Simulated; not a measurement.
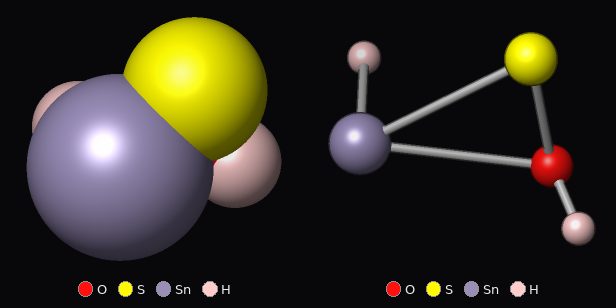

The same structure drawn twice, from different directions.

Identify the structure.

It has 5 atoms: 2 hydrogen, 1 oxygen, 1 sulfur and 1 tin (H2OSSn). This geometry has C1 symmetry. Coordination, clear cases only: 1 O trigonal pyramidal; 1 Sn trigonal pyramidal.

More results for the same structure follow; atom numbers are the same in all pictures, views and colours differ. Computed geometry: PBE0-D4/def2-TZVP optimisation. No frequency run is at hand to confirm it as a minimum.

**Geometry**

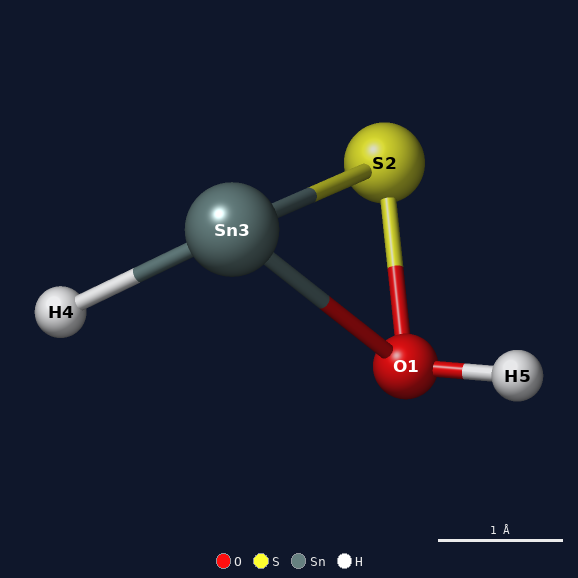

Numbered structure. No frequency run is at hand to confirm it as a minimum.

List the bonds and their lengths.

```json
{"bond": "O1–S2", "length (Å)": "1.756"}
{"bond": "O1–Sn3", "length (Å)": "2.346"}
{"bond": "O1–H5", "length (Å)": "0.965"}
{"bond": "S2–Sn3", "length (Å)": "2.499"}
{"bond": "Sn3–H4", "length (Å)": "1.774"}
```

**Dipole moment**

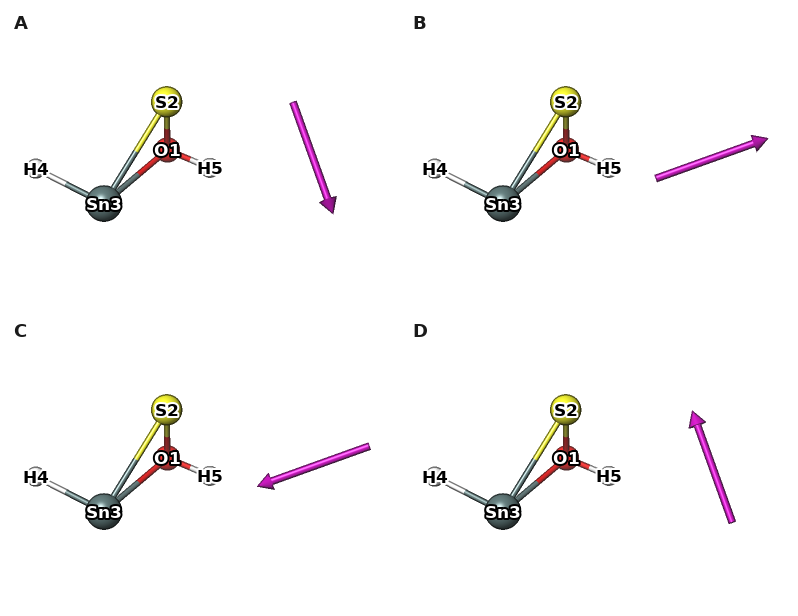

The same molecule four times, each with an arrow. No frequency run is at hand to confirm it as a minimum. Method: RKS PBE0-D4/def2-TZVP, core potentials on Sn.

**Which arrow points along the dipole moment, from the negative to the positive end?**

A. The dipole moment is 2.27 D; it points from the side of S2 to the side of Sn3, H5 (the outermost atoms at the two ends).

**Charges**

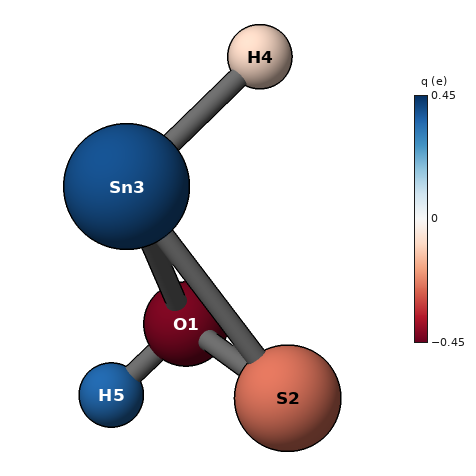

Atoms are coloured by their Mulliken charges. No frequency run is at hand to confirm it as a minimum. Level of theory: RKS PBE0-D4/def2-TZVP, core potentials on Sn.

**Which atom carries the highest charge (most positive or least negative)?**

Sn3 (0.39 e).

**And the lowest?**

O1 (−0.42 e).

Give the Mulliken charges atom by atom.

```csv
atom,value (e)
O1,−0.42
S2,−0.24
Sn3,0.39
H4,−0.09
H5,0.35
```

**Electronic properties**

No frequency run is at hand to confirm it as a minimum. Properties computed with RKS PBE0-D4/def2-TZVPP, core potentials on Sn.

**What is the LUMO energy (Kohn–Sham orbital)?**

−2.24 eV.

**Estimate the HOMO energy (Kohn–Sham orbital).**

−6.29 eV.

Mulliken values depend strongly on the basis set and can even reverse the polarity of a bond.

Wall times with 5 atoms in the input: PBE0-D4/def2-TZVPP, 1.7 s; PBE0-D4/def2-TZVP, 17 s. They ran on 2 threads of AMD EPYC 7R32. Launch command: `dft run in.yaml --threads 2 --pin off --events-out ev --progress --plain --max-ram 4352MiB`. Each time covers all that its run computed. The hosts were shared with other jobs. The program was a development build.
